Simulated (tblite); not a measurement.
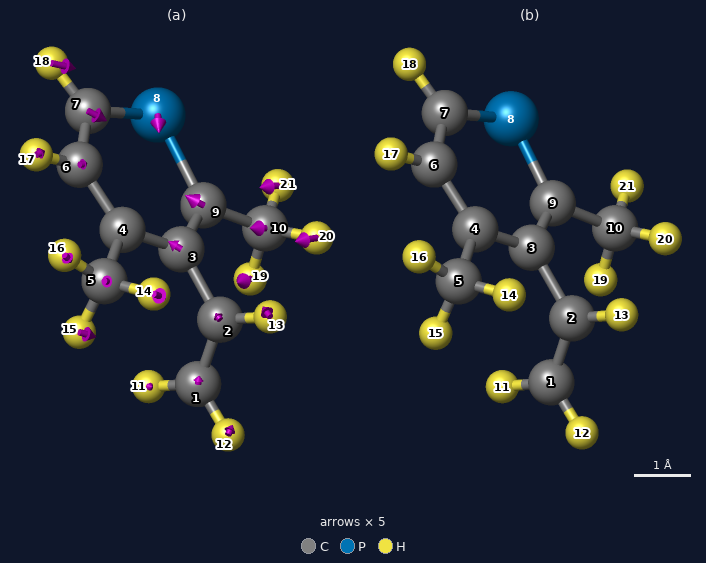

The structure of C$_{9}$H$_{11}$P before (left) and after (right) a relaxation, at one scale. The purple arrows give the displacements, magnified 5 times.

A ball-and-stick model, seen from a free direction.

Level of theory: tblite 0.8.0, GFN2-xTB geometry optimisation, gas phase. 

### What changed between the two?

H20 moves most after the best rigid fit: 0.11 Å. By element the largest moves are H 0.11 Å, C 0.08 Å, P 0.08 Å. Near-neighbour distances that change, for instance: P8–C9 1.868 → 1.745 Å, C7–P8 1.829 → 1.730 Å, C3–C4 1.440 → 1.399 Å, C3–C9 1.417 → 1.389 Å. Bond angles that change, for instance: H14–C5–H15 110.2° → 107.4°, C3–C9–C10 122.0° → 119.2°, C5–C4–C6 116.8° → 119.4°. After 33 geometry steps the energy has fallen by 0.482 eV.
